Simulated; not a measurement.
# Ta$_{7}$N$_{8}$ (cell with a defect): what the fields show

```cif
data_structure
_symmetry_space_group_name_H-M 'P 1'
_symmetry_Int_Tables_number 1
_cell_length_a 7.5651
_cell_length_b 7.5813
_cell_length_c 7.5813
_cell_angle_alpha 109.386
_cell_angle_beta 109.558
_cell_angle_gamma 109.558
_cell_volume 334.36
loop_
_atom_site_label
_atom_site_type_symbol
_atom_site_fract_x
_atom_site_fract_y
_atom_site_fract_z
_atom_site_occupancy
Ta1 Ta 0.00000 0.22239 0.72793 1
Ta2 Ta 0.00000 0.52761 0.52207 1
Ta3 Ta 0.00000 0.77207 0.27761 1
Ta4 Ta 0.00000 0.97793 0.97239 1
Ta5 Ta 0.25078 0.24350 0.50728 1
Ta6 Ta 0.26755 0.50877 0.25877 1
Ta7 Ta 0.50000 0.75992 0.74008 1
Ta8 Ta 0.25078 0.75728 0.99350 1
Ta9 Ta 0.50000 0.99008 0.50992 1
Ta10 Ta 0.50000 0.25992 0.24008 1
Ta11 Ta 0.74922 0.50650 0.74272 1
Ta12 Ta 0.50000 0.49008 0.00992 1
Ta13 Ta 0.74922 0.99272 0.25650 1
Ta14 Ta 0.73245 0.24123 0.99123 1
N1 N 0.50269 0.75128 0.25141 1
N2 N 0.49731 0.99872 0.99859 1
N3 N 0.49731 0.24859 0.74872 1
N4 N 0.75840 0.50753 0.25753 1
N5 N 0.50269 0.50141 0.50128 1
N6 N 0.74893 0.74947 0.99947 1
N7 N 0.75840 0.00087 0.75087 1
N8 N 0.00000 0.24881 0.25119 1
N9 N 0.74893 0.24947 0.49947 1
N10 N 0.00000 0.50119 0.99881 1
N11 N 0.00000 0.75923 0.74077 1
N12 N 0.25107 0.00053 0.25053 1
N13 N 0.00000 0.99077 0.50923 1
N14 N 0.24160 0.24247 0.99247 1
N15 N 0.25107 0.50053 0.75053 1
N16 N 0.24160 0.74913 0.49913 1
```

These are results of DFT PBE, scalar-relativistic, plane waves, PAW, not measurements.

In a PAW calculation such maps are meaningful between the atoms, not at the nuclei.

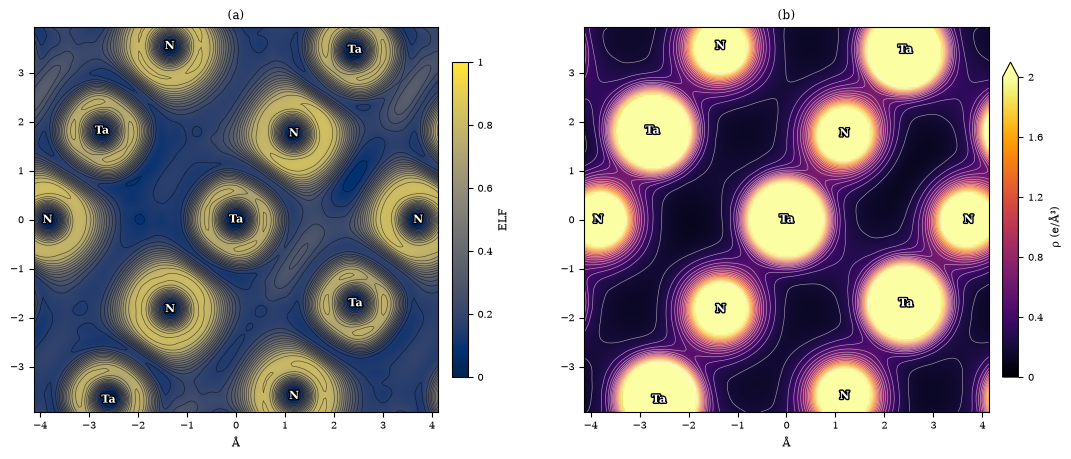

Figure 1. (a) electron localisation function; (b) valence charge density (pseudo) on the (001) plane of the calculation cell.

Q: Interpret the plot.

A: Atoms in the plane: Ta and N.
Ta–N (2.13 Å): ρ is about 0.65 e/Å³ halfway; the ELF peaks at about 0.80 in the valence shell of N, 0.6 Å from its nucleus, and is about 0.20 at the midpoint: no shared electron pair shows on this line.
Ta–N (2.24 Å): the density is about 0.51 e/Å³ at the midpoint; the ELF peaks at about 0.80 in the valence shell of N, 0.6 Å from its nucleus, and is about 0.15 at the midpoint; no shared electron pair shows on this line.
Ta–Ta (2.98 Å): ρ at the midpoint is about 0.28 e/Å³; the ELF is about 0.30 at the midpoint (no shared electron pair shows on this line).
Between the atoms the lowest density in this plane is 0.11 e/Å³.
The features right at Ta lie inside the PAW spheres, where the map follows smoothed inner orbitals and isn't to be read closely.

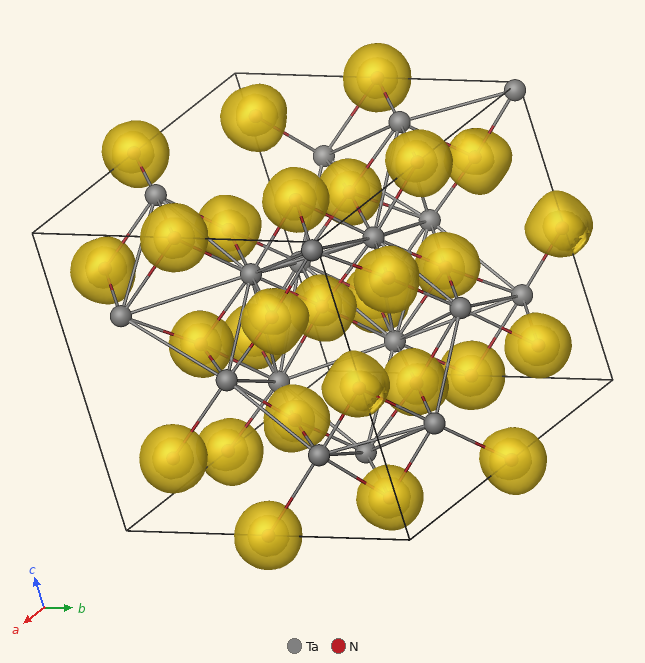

Figure 2. Isosurface of the ELF at 0.75 (yellow), seen at an oblique angle. Only the valence region is drawn (cores and ρ < 0.01 e/Å³ removed). Sticks mark near contacts.

Q: Where are the electrons localised?

A: At this value the surface marks out 16 regions wrapped around N (the valence shell of each), counted in one cell of 30 atoms. Any copies at cell faces, edges or corners count once.


Ta–N (1.97 Å): the ELF peaks at about 0.85 in the valence shell of N, 0.6 Å from its nucleus, and drops to about 0.25 between the two atoms: no localised pair shows between them. Ta–Ta (2.85 Å): the ELF is about 0.35 at the midpoint.

Q: Does the calculation make it a metal, or give it a gap?

A: It is gapless in this calculation (a metal or semimetal).

Cost: the PBE cell relaxation behind this (30 atoms in its input) needed 15 min on 8 threads of Arm Neoverse N1, with a peak memory of 3.6 GiB. The command was `dft run input.yaml --threads 8 --pin off --max-ram 14336MiB --backend cpu --events-out ev --progress --plain --runs-dir out`. The host was shared with other jobs. The program was a development build.
